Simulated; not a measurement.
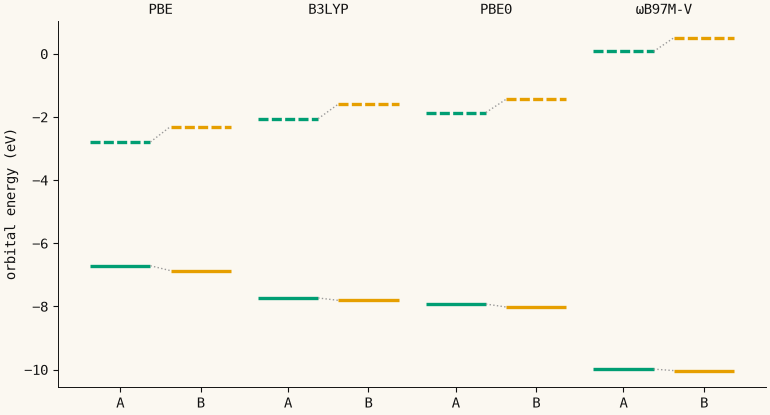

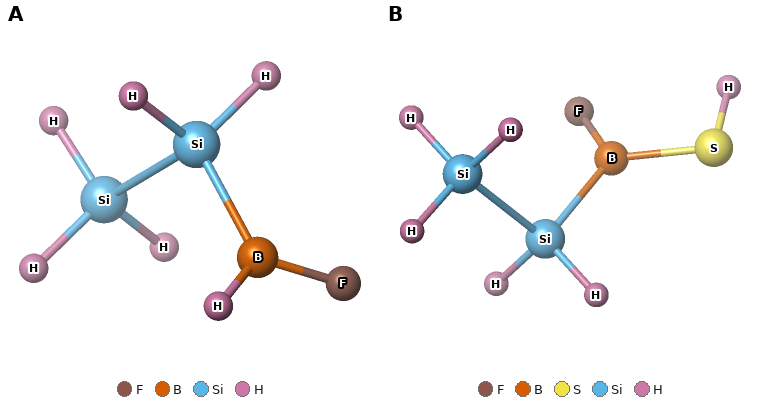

One change: A, BSi₂H₆F (SMILES FB[SiH2][SiH3]), becomes B, BSi₂H₆SF (SMILES FB(S)[SiH2][SiH3]). H on B is replaced by SH. HOMO (solid) and LUMO (dashed) computed in def2-TZVPP at PBE0-D4/def2-TZVP geometries, both minima by their frequencies, gas phase. Empty levels above zero depend strongly on the basis.

Q: What does the change do to HOMO and LUMO?

A: PBE: the HOMO falls by 0.16 eV, the LUMO rises by 0.49 eV, and the separation goes from 3.92 to 4.57 eV. B3LYP: the HOMO falls by 0.08 eV, the LUMO rises by 0.46 eV, and the separation goes from 5.68 to 6.21 eV. PBE0: the HOMO falls by 0.09 eV, the LUMO rises by 0.42 eV, and the separation goes from 6.07 to 6.58 eV. ωB97M-V: the HOMO falls by 0.05 eV, the LUMO rises by 0.43 eV, and the separation goes from 10.06 to 10.54 eV.

Q: Do the functionals agree on the effect?

A: They agree on the direction for both levels; the HOMO shift lies between −0.16 and −0.05 eV and the LUMO shift between 0.42 and 0.49 eV, while the separations themselves differ by up to 6.1 eV between functionals.

Note: one conformer of each flexible molecule.
